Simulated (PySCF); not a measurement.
# C₄H₉FSi: excited-state calculation

C₄H₉FSi, SMILES FCC1C[SiH2]C1, computed with TDDFT PBE0/def2-SVPD, vertical, gas phase, core orbitals frozen in the response (PySCF 2.14.0).

The geometry comes from this level: GFN2-xTB.

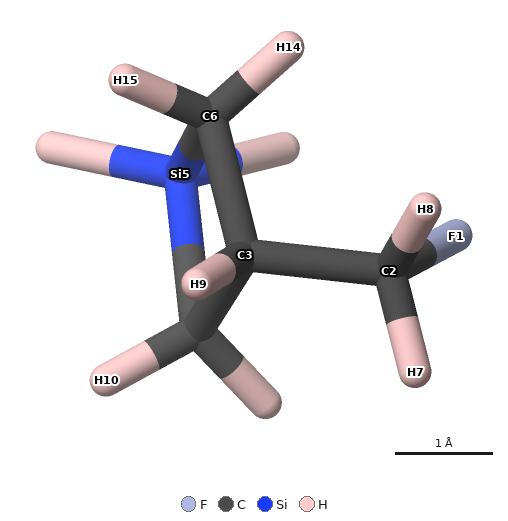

*The structure (stick view, seen at a tilt; atoms are numbered from 1 in the order of the input).*

Bond lengths as drawn: C–C 1.52 to 1.54 Å, C–F 1.38 Å, C–H 1.09 to 1.10 Å, C–Si 1.91 Å and H–Si 1.46 Å.

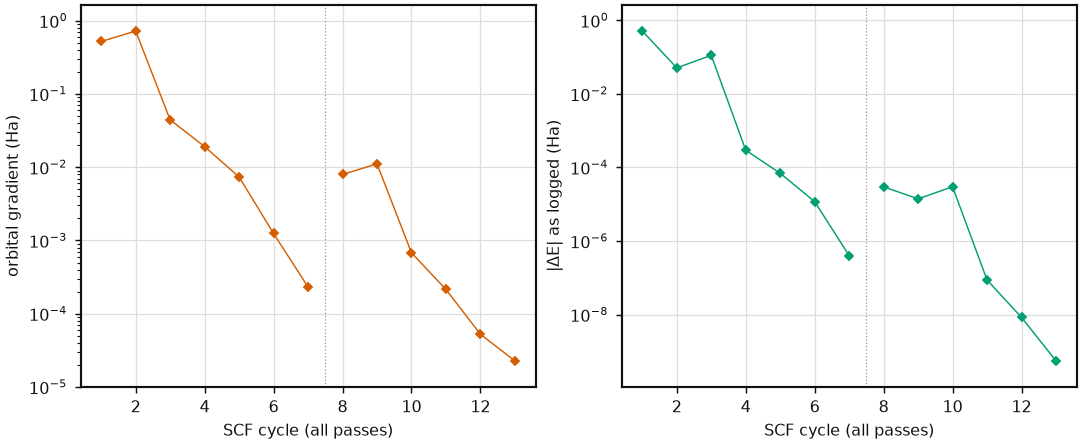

*Convergence of the self-consistent field: orbital gradient and size of the energy change against the SCF cycle. The dotted line marks the change from a coarse to the final integration grid.*

The first 7 cycles use a coarse grid, the final grid takes over at cycle 8, and the field converges after 13 cycles in all.

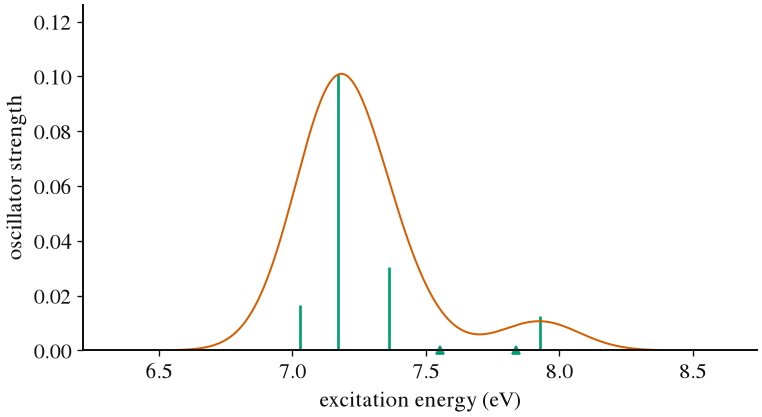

*Computed excitations as sticks (degenerate states added up, dark ones marked on the axis), with a Gaussian envelope of 0.35 eV full width at half maximum, scaled to the tallest.*

Of the 6 states the lowest lies at 7.03 eV (f = 0.017); the strongest line is at 7.17 eV, or 173 nm (f = 0.101).

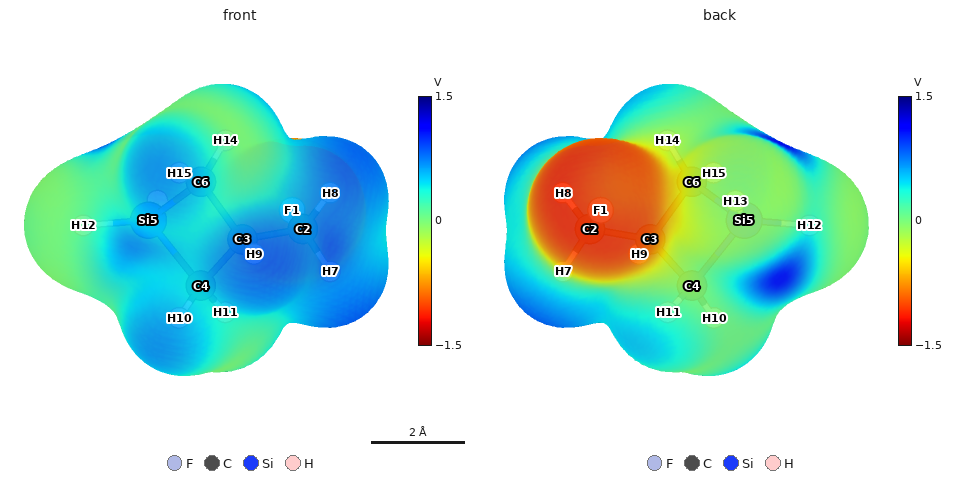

*The electrostatic potential painted on the density surface at 0.002 e/bohr³, seen at a tilt and from behind; red is negative and blue positive.*

Its dipole moment is 1.76 D.

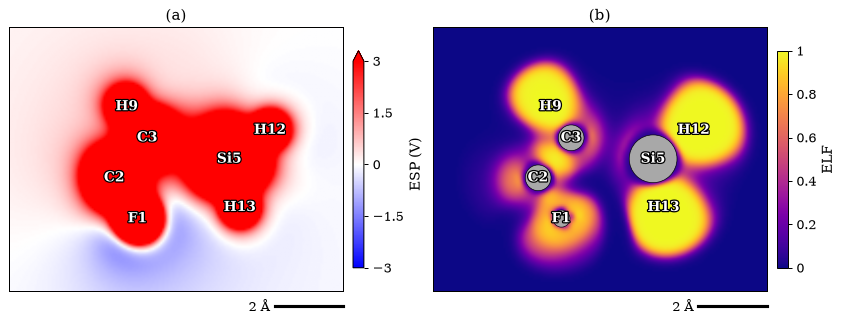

*(a) molecular electrostatic potential; (b) ELF on the plane of atoms F1, C2 and C3. Grey discs, where drawn, cover atomic cores.*

C–C (1.52 Å): the ELF peaks at about 0.95 between the atoms, which marks a shared electron pair. C–H (1.09 Å): the ELF climbs to about 1 towards the hydrogen, as it does in any bond to H; a covalent bond by its length. Si–H (1.46 Å): the ELF climbs to about 1 towards the hydrogen.

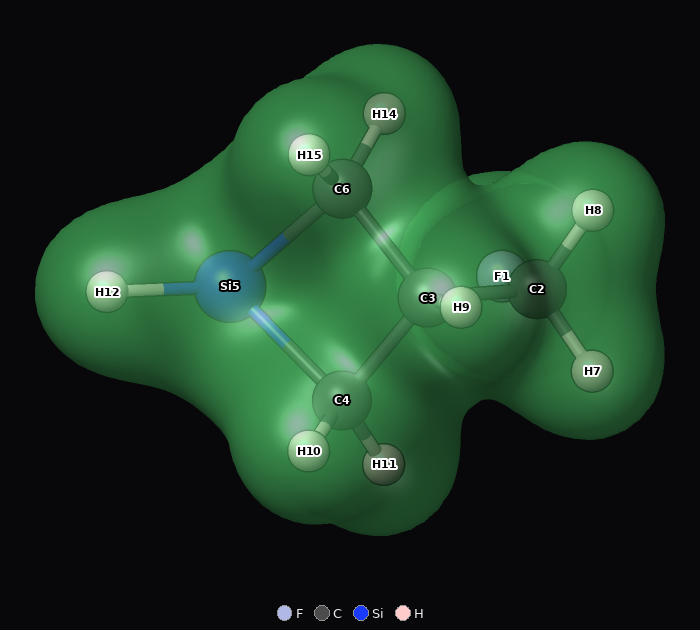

*Isosurface of the electron density at 0.1 e/Å³ (green), seen face on.*

At this value the surface is in one piece. On the grid the lowest density along these lines, outside the cores, is 1.6 e/Å³ (C–F, 1.38 Å), 1.7 e/Å³ (C–C, 1.52 Å), 0.73 e/Å³ (C–Si, 1.91 Å) and 1.8 e/Å³ (C–H, 1.09 Å).

These pictures come from the run below.

Input file:
```
{"job": {"kind": "uv", "xc": "PBE0", "basis": "def2-SVPD", "nstates": 6, "ntriplets": 2}, "charge": 0, "multiplicity": 1}
F      1.229069    -1.405516    -0.924106
C      1.666100    -0.208033    -0.405092
C      0.508160     0.574501     0.190105
C     -0.250527    -0.249832     1.252115
Si    -1.701030    -0.537564     0.040213
C     -0.626346     0.779178    -0.836851
H      2.419092    -0.452231     0.353046
H      2.136104     0.336602    -1.231925
H      0.917687     1.511234     0.578369
H     -0.500739     0.350788     2.123879
H      0.304286    -1.117406     1.600570
H     -3.022373    -0.102726     0.496200
H     -1.738390    -1.847896    -0.597884
H     -0.318302     0.587016    -1.861844
H     -1.027205     1.789875    -0.798707
```

The first line tells a small driver script what to run in PySCF; the rest is the geometry in Å.

Launched with:
```bash
OMP_NUM_THREADS=1 python <driver script> task.json out
```

Log:
```
coarse grid: 12640 points
cycle   1  E = -546.3434530010  dE =  5.113e-01  |g| = 5.194e-01  |ddm| = 5.299e+00
cycle   2  E = -546.2925376450  dE =  5.092e-02  |g| = 7.211e-01  |ddm| = 1.453e+00
cycle   3  E = -546.4038347093  dE = -1.113e-01  |g| = 4.420e-02  |ddm| = 8.253e-01
cycle   4  E = -546.4041286128  dE = -2.939e-04  |g| = 1.908e-02  |ddm| = 1.010e-01
cycle   5  E = -546.4041978506  dE = -6.924e-05  |g| = 7.339e-03  |ddm| = 2.992e-02
cycle   6  E = -546.4042096107  dE = -1.176e-05  |g| = 1.244e-03  |ddm| = 1.266e-02
cycle   7  E = -546.4042100091  dE = -3.984e-07  |g| = 2.318e-04  |ddm| = 2.810e-03
final grid: 116712 points
cycle   8  E = -546.4772423423  dE = -2.963e-05  |g| = 7.946e-03  |ddm| = 1.252e-01
cycle   9  E = -546.4772283513  dE =  1.399e-05  |g| = 1.110e-02  |ddm| = 2.524e-02
cycle  10  E = -546.4772581939  dE = -2.984e-05  |g| = 6.781e-04  |ddm| = 1.457e-02
cycle  11  E = -546.4772582807  dE = -8.680e-08  |g| = 2.145e-04  |ddm| = 1.088e-03
cycle  12  E = -546.4772582890  dE = -8.351e-09  |g| = 5.245e-05  |ddm| = 3.647e-04
cycle  13  E = -546.4772582896  dE = -5.508e-10  |g| = 2.275e-05  |ddm| = 1.296e-04
converged SCF energy = -546.4772582896

Static polarisability (au): isotropic 72.890, principal 66.533 68.775 83.363

Singlet excitations
state   eV       nm        f      main configurations
  1   7.0279    176.4   0.01657   H-1->L 0.97
  2   7.1723    172.9   0.10091   H->L 0.97
  3   7.3628    168.4   0.03039   H->L+1 0.96
  4   7.5535    164.1   0.00083   H-1->L+1 0.97
  5   7.8388    158.2   0.00051   H-2->L 0.51, H->L+2 0.24, H->L+3 0.19
  6   7.9291    156.4   0.01267   H->L+2 0.66, H-2->L 0.30

Triplet excitations (Tamm-Dancoff, eV): 6.2451 6.6085
```

Results in brief:

```json
{"quantity": "outcome", "value": "converged"}
{"quantity": "total energy", "value": "−546.477258 hartree"}
{"quantity": "HOMO", "value": "−7.95 eV"}
{"quantity": "LUMO", "value": "0.30 eV"}
{"quantity": "dipole moment", "value": "1.76 D"}
{"quantity": "mean polarisability", "value": "72.89 a.u."}
{"quantity": "lowest singlet excitation", "value": "7.03 eV"}
{"quantity": "hardware", "value": "1 CPU thread, shared host"}
{"quantity": "wall time", "value": "25 s"}
{"quantity": "peak memory", "value": "0.9 GiB"}
```

Hardware: one thread of Arm Neoverse V2. The machine was shared with other jobs.
